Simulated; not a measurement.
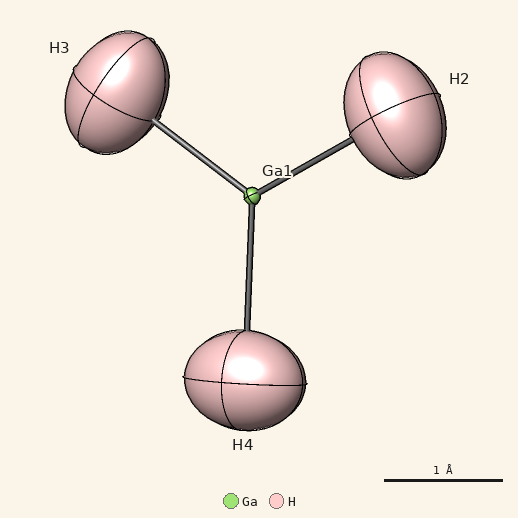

Displacement ellipsoids at the 50 % level, enlarged 3 times, from the internal vibrations of the free molecule (harmonic, no overall translation or rotation; no half-axis is drawn under 0.075 Å). Vibrations computed with RKS PBE0-D4/def2-TZVP. Temperature: 200 K.

Give the displacement parameters, one line for each set of equivalent atoms.

```csv
atom,U_eq (Å²),rms amplitudes (Å)
Ga1,0.00001,"0.003, 0.003, 0.004"
"H2, H3, H4",0.0101,"0.086, 0.091, 0.120"
```

Run time: a run of the PBE0-D4/def2-TZVP vibrational analysis behind this (4 atoms in its input) needed 3.2 s of wall time on 4 threads of Arm Neoverse V1. The host was shared with other jobs. The program was a development build.
